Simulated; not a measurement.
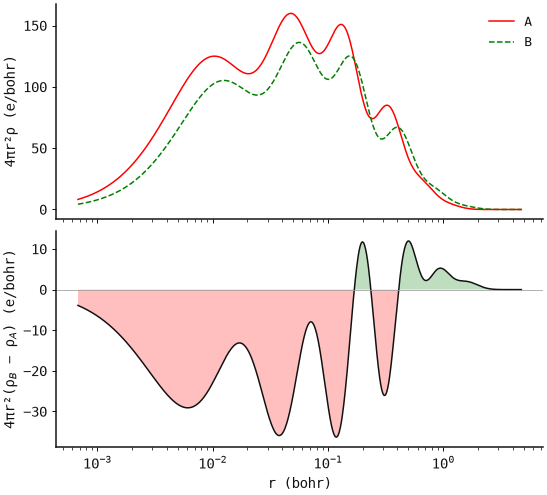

Two nuclei with the same 60 electrons, [Xe] 4f4 6s2 (4f5/2: 4), were computed: Po²⁴⁺; W¹⁴⁺. Method: Dirac Kohn-Sham, PBE, spin-unpolarised, spherical densities, finite nucleus; computed with the in-house radial solver.

The plot shows both radial densities and the radial density of run B less that of run A; on the logarithmic r axis, areas aren't charges.

**Assign A and B and describe the change of the density.**

A is Po²⁴⁺; B is W¹⁴⁺. B holds 6.5 electrons more than A where the difference is positive (most at r = 0.50 bohr) and 6.5 electrons fewer where it is negative (most at r = 0.12 bohr), with no net change. The larger nuclear charge draws every shell in.

Run times: of two timed runs behind this, the shorter took 0.13 s of wall time and the longer 0.14 s, on one thread (processor not recorded).
